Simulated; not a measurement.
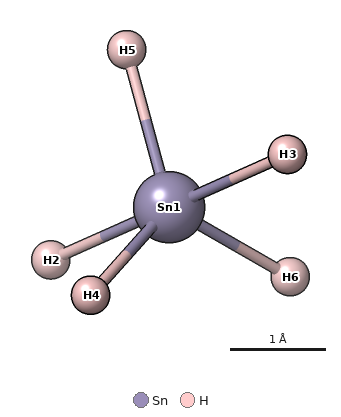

*The structure as given in the input (ball-and-stick view, seen at a tilt; atoms are numbered from 1 in the order of the input). Sticks mark near contacts.*

Bond lengths as drawn: H–Sn 1.74 to 1.86 Å.

## Run report: SnH$_{5}$ (charge −1), phonon calculation

SnH$_{5}$, charge −1, computed with RHF-MP2, frozen core/def2-TZVPD.

Figures and captions count atoms from 1; the log counts them from 0 in places.

Input
```yaml
crystal:
  periodic: [false, false, false]
  atoms:
    - { symbol: Sn, position_ang: [6.0e-06, -3.0e-05, -1.4e-05] }
    - { symbol: H, position_ang: [-0.019581, -0.007529, 1.859762] }
    - { symbol: H, position_ang: [0.019534, 0.007901, -1.859796] }
    - { symbol: H, position_ang: [1.740834, 0.011601, 0.018285] }
    - { symbol: H, position_ang: [-0.880746, 1.501706, -0.003313] }
    - { symbol: H, position_ang: [-0.860058, -1.513638, -0.014925] }
total_charge: -1
basis:
  gaussian: { orbitals: def2-TZVPD }
hamiltonian:
  xc: hf
correlation:
  method: mp2
phonons: {}
```

Hardware: 1 thread of Arm Neoverse V1, 24 GiB of memory available, shared host.

Launched with:
```bash
dft run input.yaml --threads 1 --pin off --max-ram 2560MiB --backend cpu --events-out ev --progress --plain --runs-dir out
```

The program's output
```
Engine: dft, aarch64-unknown-linux-gnu
Functional definition: HF
  exchange = exact_x
  correlation = 0
these checks for a lower state are left out or cut short: cluster_reference
1023 factors; integrals over basis functions are off by at most 4.1e-4 eV
mean field evaluation 1: about -5881.3004 eV, gradient 1.6e1 eV
mean field evaluation 2: about -5881.3009 eV, gradient 1.6e1 eV
mean field evaluation 4: about -5882.2045 eV, gradient 1.5e0 eV
mean field evaluation 8: about -5882.2160 eV, gradient 6.1e-6 eV
mean field -5882.21604746 eV, -216.1674526348 hartree, gradient 6.4e-6 eV, S^2 0.000000; 0 other end points of the search recorded, 0 dependent functions left out
4 core orbitals not correlated: weight in the atoms' cores, before any rotation towards them, 1.000 or more for the frozen orbitals, at most 0.000 for the correlated occupied ones
reference -5882.21604746 eV, -216.1674526348 hartree; 10, 10 occupied and 87, 87 virtual orbitals, 1023 factors
second order -10.05232160 eV of doubles, -0.00000000 eV of singles
the calculation of the forces begins
these checks for a lower state are left out or cut short: starts, cluster_reference, orbital_swaps, neighbouring_geometries, increment
1023 factors; integrals over basis functions are off by at most 4.1e-4 eV
mean field evaluation 16: about -5882.2160 eV, gradient 5.5e-6 eV
mean field -5882.21597542 eV, -216.1674499876 hartree, gradient 5.5e-6 eV, S^2 0.000000; 0 other end points of the search recorded, 0 dependent functions left out
[... from here on the field's lines of each further geometry are left out, up to the last ...]
4 core orbitals not correlated: weight in the atoms' cores, before any rotation towards them, 1.000 or more for the frozen orbitals, at most 0.000 for the correlated occupied ones
reference -5882.21603186 eV, -216.1674520615 hartree; 10, 10 occupied and 87, 87 virtual orbitals, 1023 factors
second order -10.05232792 eV of doubles, -0.00000000 eV of singles
the calculation of the forces begins
these checks for a lower state are left out or cut short: starts, cluster_reference, orbital_swaps, neighbouring_geometries, increment
1023 factors; integrals over basis functions are off by at most 4.1e-4 eV
mean field -5882.21604852 eV, -216.1674526738 hartree, gradient 1.6e-6 eV, S^2 0.000000; 0 other end points of the search recorded, 0 dependent functions left out
4 core orbitals not correlated: weight in the atoms' cores, before any rotation towards them, 1.000 or more for the frozen orbitals, at most 0.000 for the correlated occupied ones
reference -5882.21604852 eV, -216.1674526738 hartree; 10, 10 occupied and 87, 87 virtual orbitals, 1023 factors
second order -10.05231571 eV of doubles, -0.00000000 eV of singles
the calculation of the forces begins
Total energy: -5892.26836905 eV, -216.5368686398 hartree
Atom 0 at     0.000006    -0.000030    -0.000014 Å, force    -0.000047     0.000248     0.000094 eV/Å
Atom 1 at    -0.019581    -0.007529     1.859762 Å, force     0.000178     0.000235    -0.000026 eV/Å
Atom 2 at     0.019534     0.007901    -1.859796 Å, force    -0.000069    -0.000926     0.000166 eV/Å
Atom 3 at     1.740834     0.011601     0.018285 Å, force     0.000967     0.000038     0.000113 eV/Å
Atom 4 at    -0.880746     1.501706    -0.003313 Å, force    -0.000628     0.001108     0.000544 eV/Å
Atom 5 at    -0.860058    -1.513638    -0.014925 Å, force    -0.000401    -0.000704    -0.000890 eV/Å
Dipole moment:     0.000021    -0.000128    -0.000028 e Å
Vibrations: 445.46 445.86 761.31 761.37 767.56 969.89 970.01 1233.20 1365.61 1782.61 1782.62 1812.75 cm⁻¹, zero-point energy 0.811988 eV
Checks for a lower state left out: cluster_reference
```

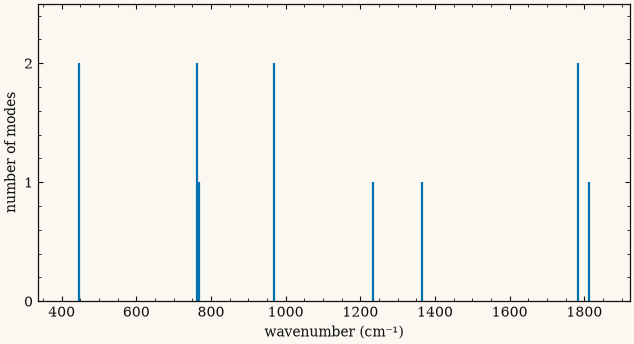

*Harmonic vibrational wavenumbers from the force constants; neighbouring modes closer than 6 cm⁻¹ are counted in one stick.*

12 modes from 445 to 1813 cm⁻¹, none imaginary.

Results in brief

- outcome: converged
- total energy: −5892.2684 eV
- mean-field energy: −5882.2160 eV
- largest force (length of the vector): 0.001 eV/Å
- wall time: 2.5 min
- peak memory: 0.23 GiB
